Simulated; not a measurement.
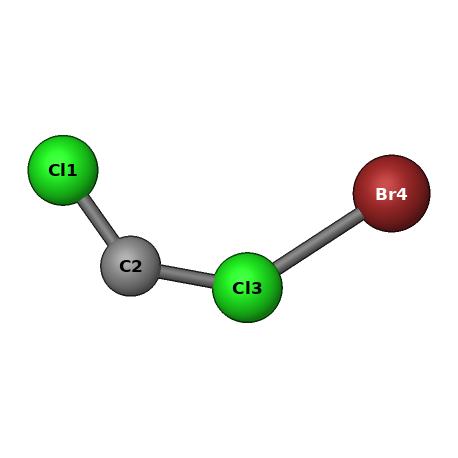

The questions are on Mulliken charges. State: charge +1, singlet. Computed geometry: PBE-D4/def2-SVP optimisation. No frequency run is at hand to confirm it as a minimum. Properties computed with RKS PBE-D4/def2-SVP.

Give the Mulliken charges atom by atom.

```json
{"atom": "Cl1", "value (e)": "0.36"}
{"atom": "C2", "value (e)": "0.16"}
{"atom": "Cl3", "value (e)": "0.37"}
{"atom": "Br4", "value (e)": "0.11"}
```

Mulliken values depend strongly on the basis set and can even reverse the polarity of a bond.

Timing: the run behind this (4 atoms in its input) needed 8.5 s on 2 threads of Arm Neoverse V2. The host was shared, and the program was a development build.
